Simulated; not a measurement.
**Run report: CH₈BNO, molecular dynamics (part 1 of 4)**

The run: molecular dynamics of CH₈BNO. Method and program: RKS PBE0/6-31G*.

It belongs to a series of runs on one base structure; here: dynamics from the highest image of the converged band. Figures and captions count atoms from 1; the log counts them from 0 in places.

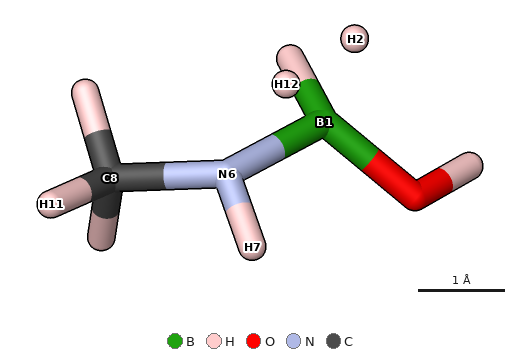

Figure 1. The structure as given in the input (stick view, seen at a tilt; atoms are numbered from 1 in the order of the input). Bond lengths as drawn: B–H 1.21 Å, B–N 1.56 Å, B–O 1.39 Å, C–H 1.09 to 1.10 Å, C–N 1.45 Å, H–N 1.02 Å and H–O 0.96 Å.

## The input
```yaml
crystal:
  periodic: [false, false, false]
  atoms:
    - { symbol: B, position_ang: [-0.241666, 0.302277, 0.299767] }
    - { symbol: H, position_ang: [-0.526065, -0.442282, 1.518486] }
    - { symbol: H, position_ang: [0.844195, -0.14737, 0.02061] }
    - { symbol: O, position_ang: [-1.33385, 0.213653, -0.561993] }
    - { symbol: H, position_ang: [-1.285149, -0.587831, -1.09371] }
    - { symbol: "N", position_ang: [-0.171675, 1.66579, 1.050392] }
    - { symbol: H, position_ang: [-1.041427, 2.181603, 0.959387] }
    - { symbol: C, position_ang: [1.016407, 2.494887, 0.975163] }
    - { symbol: H, position_ang: [1.890421, 1.892002, 1.235861] }
    - { symbol: H, position_ang: [1.176693, 2.90218, -0.033301] }
    - { symbol: H, position_ang: [0.957745, 3.327815, 1.683647] }
    - { symbol: H, position_ang: [-0.380128, 0.533472, 1.749891] }
basis:
  gaussian: { orbitals: "6-31G*" }
hamiltonian:
  xc: pbe0
md:
  timestep: 0.5
  n_steps: 200
  ensemble: nve
  temperature: 100.0
  initial_velocities: maxwell_boltzmann
  seed: 11101
```

Hardware: 1 thread of Arm Neoverse V1, 24 GiB of memory available, shared host.

Launch command:
```bash
dft run input.yaml --threads 1 --pin off --max-ram 2048MiB --backend cpu --events-out ev --progress --plain --runs-dir out
```

## Log
```
Engine: dft, aarch64-unknown-linux-gnu
Functional definition: PBE0
  parameter a = 0.25
  parameter kappa = 0.804
  parameter beta = 0.06672455060314922
  exchange = (1 - a)*pbe_x(kappa = kappa, mu = beta*pi^2/3) + a*exact_x
  correlation = pbe_c(beta = beta)
903 factors; integrals over basis functions are off by at most 4.8e-4 eV
mean field evaluation 1: about -5367.2895 eV, gradient 5.7e1 eV
mean field evaluation 2: about -5361.1066 eV, gradient 8.0e1 eV
mean field evaluation 4: about -5373.6311 eV, gradient 2.1e0 eV
mean field evaluation 8: about -5373.6575 eV, gradient 1.7e-1 eV
mean field evaluation 16: about -5373.6576 eV, gradient 8.0e-6 eV
mean field -5373.65756623 eV, -197.4782731632 hartree, gradient 8.0e-6 eV, S^2 0.000000; 0 other end points of the search recorded, 0 dependent functions left out
the calculation of the forces begins
reference -5373.65758490 eV, -197.4782738492 hartree; 17, 17 occupied and 59, 59 virtual orbitals, 903 factors
md step     0: t =     0.00 fs  T =   100.0 K  F+E_penalty+E_count = -5373.65756623 eV  E_kin = 0.129260 eV  conserved = -5373.52830623 eV  (26 SCF iters)
these checks for a lower state are left out or cut short: starts, cluster_reference, orbital_swaps, neighbouring_geometries, increment
903 factors; integrals over basis functions are off by at most 4.8e-4 eV
mean field -5373.65509064 eV, -197.4781821868 hartree, gradient 8.1e-5 eV, S^2 0.000000; 0 other end points of the search recorded, 0 dependent functions left out
the calculation of the forces begins
reference -5373.65510932 eV, -197.4781828732 hartree; 17, 17 occupied and 59, 59 virtual orbitals, 903 factors
md step     1: t =     0.50 fs  T =    98.1 K  F+E_penalty+E_count = -5373.65509064 eV  E_kin = 0.126833 eV  conserved = -5373.52825741 eV  (26 SCF iters)
[... from here on the SCF iterations and repeated set-up lines of each step are left out, up to the last step ...]
md step     2: t =     1.00 fs  T =    93.0 K  F+E_penalty+E_count = -5373.64838118 eV  E_kin = 0.120232 eV  conserved = -5373.52814919 eV  (25 SCF iters)
md step     3: t =     1.50 fs  T =    85.9 K  F+E_penalty+E_count = -5373.63910780 eV  E_kin = 0.111082 eV  conserved = -5373.52802623 eV  (24 SCF iters)
md step     4: t =     2.00 fs  T =    78.3 K  F+E_penalty+E_count = -5373.62918979 eV  E_kin = 0.101259 eV  conserved = -5373.52793108 eV  (22 SCF iters)
md step     5: t =     2.50 fs  T =    71.4 K  F+E_penalty+E_count = -5373.62012357 eV  E_kin = 0.092233 eV  conserved = -5373.52789033 eV  (22 SCF iters)
md step     6: t =     3.00 fs  T =    65.5 K  F+E_penalty+E_count = -5373.61255725 eV  E_kin = 0.084649 eV  conserved = -5373.52790811 eV  (22 SCF iters)
md step     7: t =     3.50 fs  T =    60.5 K  F+E_penalty+E_count = -5373.60622283 eV  E_kin = 0.078257 eV  conserved = -5373.52796606 eV  (23 SCF iters)
md step     8: t =     4.00 fs  T =    55.9 K  F+E_penalty+E_count = -5373.60022980 eV  E_kin = 0.072201 eV  conserved = -5373.52802884 eV  (23 SCF iters)
md step     9: t =     4.50 fs  T =    50.7 K  F+E_penalty+E_count = -5373.59362306 eV  E_kin = 0.065566 eV  conserved = -5373.52805694 eV  (22 SCF iters)
md step    10: t =     5.00 fs  T =    44.8 K  F+E_penalty+E_count = -5373.58599676 eV  E_kin = 0.057972 eV  conserved = -5373.52802502 eV  (23 SCF iters)
md step    11: t =     5.50 fs  T =    38.6 K  F+E_penalty+E_count = -5373.57787623 eV  E_kin = 0.049938 eV  conserved = -5373.52793828 eV  (23 SCF iters)
md step    12: t =     6.00 fs  T =    33.1 K  F+E_penalty+E_count = -5373.57062331 eV  E_kin = 0.042789 eV  conserved = -5373.52783465 eV  (23 SCF iters)
md step    13: t =     6.50 fs  T =    29.5 K  F+E_penalty+E_count = -5373.56584962 eV  E_kin = 0.038085 eV  conserved = -5373.52776416 eV  (23 SCF iters)
md step    14: t =     7.00 fs  T =    28.5 K  F+E_penalty+E_count = -5373.56465480 eV  E_kin = 0.036898 eV  conserved = -5373.52775687 eV  (22 SCF iters)
md step    15: t =     7.50 fs  T =    30.5 K  F+E_penalty+E_count = -5373.56716823 eV  E_kin = 0.039364 eV  conserved = -5373.52780417 eV  (23 SCF iters)
md step    16: t =     8.00 fs  T =    34.7 K  F+E_penalty+E_count = -5373.57267274 eV  E_kin = 0.044804 eV  conserved = -5373.52786860 eV  (24 SCF iters)
md step    17: t =     8.50 fs  T =    40.4 K  F+E_penalty+E_count = -5373.58016966 eV  E_kin = 0.052259 eV  conserved = -5373.52791108 eV  (24 SCF iters)
md step    18: t =     9.00 fs  T =    47.2 K  F+E_penalty+E_count = -5373.58897912 eV  E_kin = 0.061066 eV  conserved = -5373.52791307 eV  (23 SCF iters)
md step    19: t =     9.50 fs  T =    55.1 K  F+E_penalty+E_count = -5373.59904236 eV  E_kin = 0.071163 eV  conserved = -5373.52787975 eV  (24 SCF iters)
md step    20: t =    10.00 fs  T =    64.2 K  F+E_penalty+E_count = -5373.61085727 eV  E_kin = 0.083027 eV  conserved = -5373.52783072 eV  (24 SCF iters)
md step    21: t =    10.50 fs  T =    75.3 K  F+E_penalty+E_count = -5373.62517993 eV  E_kin = 0.097392 eV  conserved = -5373.52778823 eV  (24 SCF iters)
md step    22: t =    11.00 fs  T =    88.9 K  F+E_penalty+E_count = -5373.64267527 eV  E_kin = 0.114906 eV  conserved = -5373.52776906 eV  (27 SCF iters)
md step    23: t =    11.50 fs  T =   105.1 K  F+E_penalty+E_count = -5373.66365615 eV  E_kin = 0.135876 eV  conserved = -5373.52777982 eV  (26 SCF iters)
md step    24: t =    12.00 fs  T =   123.9 K  F+E_penalty+E_count = -5373.68799079 eV  E_kin = 0.160176 eV  conserved = -5373.52781475 eV  (26 SCF iters)
md step    25: t =    12.50 fs  T =   144.9 K  F+E_penalty+E_count = -5373.71520807 eV  E_kin = 0.187350 eV  conserved = -5373.52785847 eV  (25 SCF iters)
md step    26: t =    13.00 fs  T =   167.8 K  F+E_penalty+E_count = -5373.74476509 eV  E_kin = 0.216873 eV  conserved = -5373.52789174 eV  (24 SCF iters)
md step    27: t =    13.50 fs  T =   192.2 K  F+E_penalty+E_count = -5373.77636971 eV  E_kin = 0.248467 eV  conserved = -5373.52790235 eV  (24 SCF iters)
md step    28: t =    14.00 fs  T =   218.4 K  F+E_penalty+E_count = -5373.81018824 eV  E_kin = 0.282295 eV  conserved = -5373.52789350 eV  (25 SCF iters)
md step    29: t =    14.50 fs  T =   246.7 K  F+E_penalty+E_count = -5373.84681246 eV  E_kin = 0.318933 eV  conserved = -5373.52787909 eV  (25 SCF iters)
md step    30: t =    15.00 fs  T =   277.9 K  F+E_penalty+E_count = -5373.88705355 eV  E_kin = 0.359189 eV  conserved = -5373.52786443 eV  (25 SCF iters)
md step    31: t =    15.50 fs  T =   312.5 K  F+E_penalty+E_count = -5373.93183368 eV  E_kin = 0.404001 eV  conserved = -5373.52783225 eV  (25 SCF iters)
md step    32: t =    16.00 fs  T =   351.7 K  F+E_penalty+E_count = -5373.98234893 eV  E_kin = 0.454583 eV  conserved = -5373.52776546 eV  (25 SCF iters)
md step    33: t =    16.50 fs  T =   396.5 K  F+E_penalty+E_count = -5374.04017338 eV  E_kin = 0.512477 eV  conserved = -5373.52769674 eV  (26 SCF iters)
md step    34: t =    17.00 fs  T =   447.9 K  F+E_penalty+E_count = -5374.10666172 eV  E_kin = 0.578949 eV  conserved = -5373.52771229 eV  (25 SCF iters)
md step    35: t =    17.50 fs  T =   505.8 K  F+E_penalty+E_count = -5374.18168806 eV  E_kin = 0.653821 eV  conserved = -5373.52786667 eV  (25 SCF iters)
md step    36: t =    18.00 fs  T =   568.5 K  F+E_penalty+E_count = -5374.26292962 eV  E_kin = 0.734827 eV  conserved = -5373.52810221 eV  (25 SCF iters)
md step    37: t =    18.50 fs  T =   633.2 K  F+E_penalty+E_count = -5374.34678203 eV  E_kin = 0.818493 eV  conserved = -5373.52828915 eV  (26 SCF iters)
md step    38: t =    19.00 fs  T =   697.8 K  F+E_penalty+E_count = -5374.43031200 eV  E_kin = 0.901967 eV  conserved = -5373.52834483 eV  (25 SCF iters)
md step    39: t =    19.50 fs  T =   761.5 K  F+E_penalty+E_count = -5374.51254758 eV  E_kin = 0.984255 eV  conserved = -5373.52829282 eV  (24 SCF iters)
md step    40: t =    20.00 fs  T =   824.7 K  F+E_penalty+E_count = -5374.59419102 eV  E_kin = 1.065964 eV  conserved = -5373.52822710 eV  (24 SCF iters)
md step    41: t =    20.50 fs  T =   888.1 K  F+E_penalty+E_count = -5374.67623290 eV  E_kin = 1.147992 eV  conserved = -5373.52824090 eV  (24 SCF iters)
md step    42: t =    21.00 fs  T =   951.7 K  F+E_penalty+E_count = -5374.75851212 eV  E_kin = 1.230131 eV  conserved = -5373.52838121 eV  (28 SCF iters)
md step    43: t =    21.50 fs  T =  1013.7 K  F+E_penalty+E_count = -5374.83895915 eV  E_kin = 1.310324 eV  conserved = -5373.52863531 eV  (28 SCF iters)
md step    44: t =    22.00 fs  T =  1071.4 K  F+E_penalty+E_count = -5374.91378025 eV  E_kin = 1.384845 eV  conserved = -5373.52893515 eV  (25 SCF iters)
md step    45: t =    22.50 fs  T =  1121.3 K  F+E_penalty+E_count = -5374.97854204 eV  E_kin = 1.449374 eV  conserved = -5373.52916832 eV  (27 SCF iters)
md step    46: t =    23.00 fs  T =  1161.0 K  F+E_penalty+E_count = -5375.02993953 eV  E_kin = 1.500730 eV  conserved = -5373.52920987 eV  (28 SCF iters)
md step    47: t =    23.50 fs  T =  1190.4 K  F+E_penalty+E_count = -5375.06767683 eV  E_kin = 1.538678 eV  conserved = -5373.52899867 eV  (28 SCF iters)
md step    48: t =    24.00 fs  T =  1212.0 K  F+E_penalty+E_count = -5375.09525133 eV  E_kin = 1.566614 eV  conserved = -5373.52863722 eV  (27 SCF iters)
md step    49: t =    24.50 fs  T =  1230.0 K  F+E_penalty+E_count = -5375.11823084 eV  E_kin = 1.589840 eV  conserved = -5373.52839103 eV  (27 SCF iters)
md step    50: t =    25.00 fs  T =  1246.9 K  F+E_penalty+E_count = -5375.14026273 eV  E_kin = 1.611791 eV  conserved = -5373.52847131 eV  (27 SCF iters)
md step    51: t =    25.50 fs  T =  1262.0 K  F+E_penalty+E_count = -5375.16004714 eV  E_kin = 1.631254 eV  conserved = -5373.52879264 eV  (27 SCF iters)
md step    52: t =    26.00 fs  T =  1271.5 K  F+E_penalty+E_count = -5375.17263805 eV  E_kin = 1.643595 eV  conserved = -5373.52904275 eV  (27 SCF iters)
md step    53: t =    26.50 fs  T =  1272.7 K  F+E_penalty+E_count = -5375.17405058 eV  E_kin = 1.645060 eV  conserved = -5373.52899073 eV  (28 SCF iters)
md step    54: t =    27.00 fs  T =  1265.8 K  F+E_penalty+E_count = -5375.16479727 eV  E_kin = 1.636143 eV  conserved = -5373.52865475 eV  (27 SCF iters)
md step    55: t =    27.50 fs  T =  1254.5 K  F+E_penalty+E_count = -5375.14978945 eV  E_kin = 1.621571 eV  conserved = -5373.52821882 eV  (27 SCF iters)
md step    56: t =    28.00 fs  T =  1243.8 K  F+E_penalty+E_count = -5375.13562310 eV  E_kin = 1.607745 eV  conserved = -5373.52787780 eV  (27 SCF iters)
md step    57: t =    28.50 fs  T =  1237.6 K  F+E_penalty+E_count = -5375.12752395 eV  E_kin = 1.599773 eV  conserved = -5373.52775144 eV  (28 SCF iters)
md step    58: t =    29.00 fs  T =  1237.4 K  F+E_penalty+E_count = -5375.12738286 eV  E_kin = 1.599516 eV  conserved = -5373.52786651 eV  (28 SCF iters)
md step    59: t =    29.50 fs  T =  1241.8 K  F+E_penalty+E_count = -5375.13331585 eV  E_kin = 1.605162 eV  conserved = -5373.52815413 eV  (27 SCF iters)
md step    60: t =    30.00 fs  T =  1247.4 K  F+E_penalty+E_count = -5375.14080369 eV  E_kin = 1.612348 eV  conserved = -5373.52845591 eV  (27 SCF iters)
md step    61: t =    30.50 fs  T =  1250.7 K  F+E_penalty+E_count = -5375.14522470 eV  E_kin = 1.616653 eV  conserved = -5373.52857155 eV  (28 SCF iters)
md step    62: t =    31.00 fs  T =  1250.6 K  F+E_penalty+E_count = -5375.14492752 eV  E_kin = 1.616549 eV  conserved = -5373.52837832 eV  (28 SCF iters)
md step    63: t =    31.50 fs  T =  1249.4 K  F+E_penalty+E_count = -5375.14296536 eV  E_kin = 1.614990 eV  conserved = -5373.52797515 eV  (24 SCF iters)
md step    64: t =    32.00 fs  T =  1251.5 K  F+E_penalty+E_count = -5375.14542895 eV  E_kin = 1.617746 eV  conserved = -5373.52768326 eV  (28 SCF iters)
md step    65: t =    32.50 fs  T =  1260.1 K  F+E_penalty+E_count = -5375.15661815 eV  E_kin = 1.628840 eV  conserved = -5373.52777801 eV  (29 SCF iters)
md step    66: t =    33.00 fs  T =  1274.1 K  F+E_penalty+E_count = -5375.17503760 eV  E_kin = 1.646842 eV  conserved = -5373.52819555 eV  (28 SCF iters)
md step    67: t =    33.50 fs  T =  1288.7 K  F+E_penalty+E_count = -5375.19432423 eV  E_kin = 1.665722 eV  conserved = -5373.52860229 eV  (27 SCF iters)
md step    68: t =    34.00 fs  T =  1299.3 K  F+E_penalty+E_count = -5375.20814355 eV  E_kin = 1.679415 eV  conserved = -5373.52872815 eV  (28 SCF iters)
md step    69: t =    34.50 fs  T =  1304.2 K  F+E_penalty+E_count = -5375.21432773 eV  E_kin = 1.685776 eV  conserved = -5373.52855177 eV  (29 SCF iters)
md step    70: t =    35.00 fs  T =  1305.2 K  F+E_penalty+E_count = -5375.21539150 eV  E_kin = 1.687161 eV  conserved = -5373.52823004 eV  (28 SCF iters)
md step    71: t =    35.50 fs  T =  1306.1 K  F+E_penalty+E_count = -5375.21623523 eV  E_kin = 1.688283 eV  conserved = -5373.52795239 eV  (27 SCF iters)
md step    72: t =    36.00 fs  T =  1310.0 K  F+E_penalty+E_count = -5375.22118766 eV  E_kin = 1.693338 eV  conserved = -5373.52784995 eV  (29 SCF iters)
md step    73: t =    36.50 fs  T =  1318.2 K  F+E_penalty+E_count = -5375.23188196 eV  E_kin = 1.703916 eV  conserved = -5373.52796596 eV  (29 SCF iters)
md step    74: t =    37.00 fs  T =  1329.3 K  F+E_penalty+E_count = -5375.24653837 eV  E_kin = 1.718287 eV  conserved = -5373.52825152 eV  (28 SCF iters)
md step    75: t =    37.50 fs  T =  1340.1 K  F+E_penalty+E_count = -5375.26078368 eV  E_kin = 1.732218 eV  conserved = -5373.52856537 eV  (28 SCF iters)
md step    76: t =    38.00 fs  T =  1347.1 K  F+E_penalty+E_count = -5375.26991965 eV  E_kin = 1.741207 eV  conserved = -5373.52871304 eV  (29 SCF iters)
md step    77: t =    38.50 fs  T =  1348.7 K  F+E_penalty+E_count = -5375.27192154 eV  E_kin = 1.743365 eV  conserved = -5373.52855663 eV  (30 SCF iters)
md step    78: t =    39.00 fs  T =  1347.1 K  F+E_penalty+E_count = -5375.26937958 eV  E_kin = 1.741209 eV  conserved = -5373.52817015 eV  (29 SCF iters)
md step    79: t =    39.50 fs  T =  1346.4 K  F+E_penalty+E_count = -5375.26822564 eV  E_kin = 1.740381 eV  conserved = -5373.52784473 eV  (29 SCF iters)
md step    80: t =    40.00 fs  T =  1350.4 K  F+E_penalty+E_count = -5375.27336146 eV  E_kin = 1.745521 eV  conserved = -5373.52784025 eV  (25 SCF iters)
md step    81: t =    40.50 fs  T =  1359.1 K  F+E_penalty+E_count = -5375.28486593 eV  E_kin = 1.756745 eV  conserved = -5373.52812124 eV  (29 SCF iters)
md step    82: t =    41.00 fs  T =  1369.4 K  F+E_penalty+E_count = -5375.29847083 eV  E_kin = 1.770044 eV  conserved = -5373.52842687 eV  (29 SCF iters)
md step    83: t =    41.50 fs  T =  1377.7 K  F+E_penalty+E_count = -5375.30937023 eV  E_kin = 1.780817 eV  conserved = -5373.52855321 eV  (29 SCF iters)
md step    84: t =    42.00 fs  T =  1382.4 K  F+E_penalty+E_count = -5375.31538411 eV  E_kin = 1.786901 eV  conserved = -5373.52848352 eV  (28 SCF iters)
md step    85: t =    42.50 fs  T =  1384.1 K  F+E_penalty+E_count = -5375.31739990 eV  E_kin = 1.789083 eV  conserved = -5373.52831647 eV  (28 SCF iters)
md step    86: t =    43.00 fs  T =  1384.6 K  F+E_penalty+E_count = -5375.31793249 eV  E_kin = 1.789767 eV  conserved = -5373.52816599 eV  (27 SCF iters)
md step    87: t =    43.50 fs  T =  1385.7 K  F+E_penalty+E_count = -5375.31931409 eV  E_kin = 1.791200 eV  conserved = -5373.52811410 eV  (28 SCF iters)
md step    88: t =    44.00 fs  T =  1388.0 K  F+E_penalty+E_count = -5375.32234551 eV  E_kin = 1.794149 eV  conserved = -5373.52819610 eV  (28 SCF iters)
md step    89: t =    44.50 fs  T =  1390.5 K  F+E_penalty+E_count = -5375.32574651 eV  E_kin = 1.797365 eV  conserved = -5373.52838153 eV  (28 SCF iters)
md step    90: t =    45.00 fs  T =  1391.1 K  F+E_penalty+E_count = -5375.32667632 eV  E_kin = 1.798108 eV  conserved = -5373.52856803 eV  (28 SCF iters)
md step    91: t =    45.50 fs  T =  1387.7 K  F+E_penalty+E_count = -5375.32239003 eV  E_kin = 1.793782 eV  conserved = -5373.52860818 eV  (27 SCF iters)
md step    92: t =    46.00 fs  T =  1380.2 K  F+E_penalty+E_count = -5375.31247351 eV  E_kin = 1.784059 eV  conserved = -5373.52841448 eV  (28 SCF iters)
md step    93: t =    46.50 fs  T =  1370.8 K  F+E_penalty+E_count = -5375.30001443 eV  E_kin = 1.771923 eV  conserved = -5373.52809187 eV  (27 SCF iters)
md step    94: t =    47.00 fs  T =  1363.1 K  F+E_penalty+E_count = -5375.28989164 eV  E_kin = 1.761981 eV  conserved = -5373.52791037 eV  (27 SCF iters)
md step    95: t =    47.50 fs  T =  1359.1 K  F+E_penalty+E_count = -5375.28477605 eV  E_kin = 1.756731 eV  conserved = -5373.52804525 eV  (27 SCF iters)
md step    96: t =    48.00 fs  T =  1357.2 K  F+E_penalty+E_count = -5375.28264108 eV  E_kin = 1.754283 eV  conserved = -5373.52835778 eV  (28 SCF iters)
md step    97: t =    48.50 fs  T =  1354.0 K  F+E_penalty+E_count = -5375.27877148 eV  E_kin = 1.750225 eV  conserved = -5373.52854616 eV  (27 SCF iters)
md step    98: t =    49.00 fs  T =  1347.5 K  F+E_penalty+E_count = -5375.27018613 eV  E_kin = 1.741729 eV  conserved = -5373.52845702 eV  (26 SCF iters)
md step    99: t =    49.50 fs  T =  1338.3 K  F+E_penalty+E_count = -5375.25803335 eV  E_kin = 1.729856 eV  conserved = -5373.52817718 eV  (27 SCF iters)
md step   100: t =    50.00 fs  T =  1329.5 K  F+E_penalty+E_count = -5375.24645834 eV  E_kin = 1.718565 eV  conserved = -5373.52789292 eV  (28 SCF iters)
md step   101: t =    50.50 fs  T =  1324.5 K  F+E_penalty+E_count = -5375.23982076 eV  E_kin = 1.712080 eV  conserved = -5373.52774109 eV  (28 SCF iters)
md step   102: t =    51.00 fs  T =  1325.0 K  F+E_penalty+E_count = -5375.24050935 eV  E_kin = 1.712745 eV  conserved = -5373.52776385 eV  (28 SCF iters)
md step   103: t =    51.50 fs  T =  1330.8 K  F+E_penalty+E_count = -5375.24817924 eV  E_kin = 1.720246 eV  conserved = -5373.52793301 eV  (28 SCF iters)
md step   104: t =    52.00 fs  T =  1339.9 K  F+E_penalty+E_count = -5375.26017186 eV  E_kin = 1.731999 eV  conserved = -5373.52817251 eV  (28 SCF iters)
md step   105: t =    52.50 fs  T =  1349.5 K  F+E_penalty+E_count = -5375.27278246 eV  E_kin = 1.744420 eV  conserved = -5373.52836216 eV  (28 SCF iters)
```

Cost: the PBE0/6-31G* dynamics run behind this (12 atoms in its input) took 9.5 min of wall time on one thread of Arm Neoverse V1. The machine was shared, and the program was a development build.
